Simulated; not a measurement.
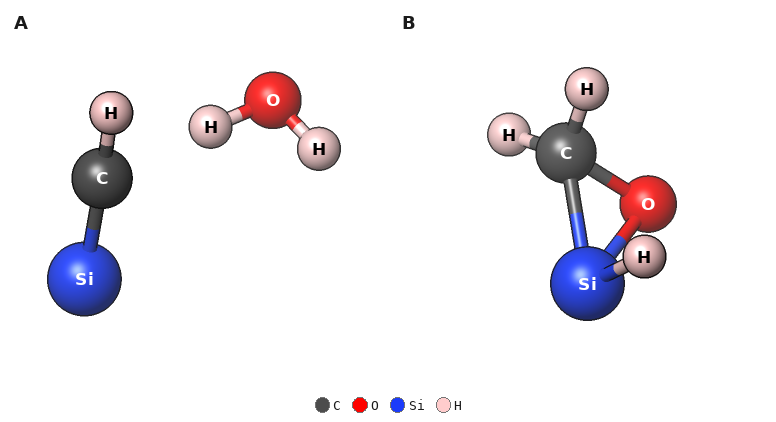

2 stationary structures of one formula. The species has charge −1 and is a spin singlet. Geometries: PBE0-D4/def2-TZVPD. Electronic energies: RHF-CCSD(T) (frozen core)/def2-TZVPPD, without zero-point energy. No frequency run is at hand to confirm each as a minimum.

### Which is lowest in energy, and by how much?

B is lowest (C1); A lies 15.8 kcal/mol above it (C1).

Give E(B) − E(A) in kcal/mol at these levels too: B3LYP-D4/def2-TZVPPD; PBE-D4/def2-TZVPPD; ωB97M-V/def2-TZVPPD; PBE0-D4/def2-TZVPPD; r2SCAN-D4/def2-TZVPPD; RHF-CCSD(T) (frozen core)/def2-TZVPPD; PBE0-D4/def2-TZVPD.

```json
{"level": "B3LYP-D4/def2-TZVPPD", "E(B) − E(A) (kcal/mol)": "−20.7"}
{"level": "PBE-D4/def2-TZVPPD", "E(B) − E(A) (kcal/mol)": "−21.3"}
{"level": "ωB97M-V/def2-TZVPPD", "E(B) − E(A) (kcal/mol)": "−22.1"}
{"level": "PBE0-D4/def2-TZVPPD", "E(B) − E(A) (kcal/mol)": "−24.1"}
{"level": "r2SCAN-D4/def2-TZVPPD", "E(B) − E(A) (kcal/mol)": "−22.3"}
{"level": "RHF-CCSD(T) (frozen core)/def2-TZVPPD", "E(B) − E(A) (kcal/mol)": "−15.8"}
{"level": "PBE0-D4/def2-TZVPD", "E(B) − E(A) (kcal/mol)": "−25.3"}
```

Run times: 14 timed runs behind this (inputs of 6 atoms) took 1.2 to 22 s of wall time each (median 2.4 s), on 2 threads of Arm Neoverse V2. For example: PBE-D4/def2-TZVPPD (2 runs), 1.2 to 1.3 s each; PBE0-D4/def2-TZVPD, 22 s. The times give a sense of scale, and aren't a controlled comparison. The hosts were shared, and the program was a development build.
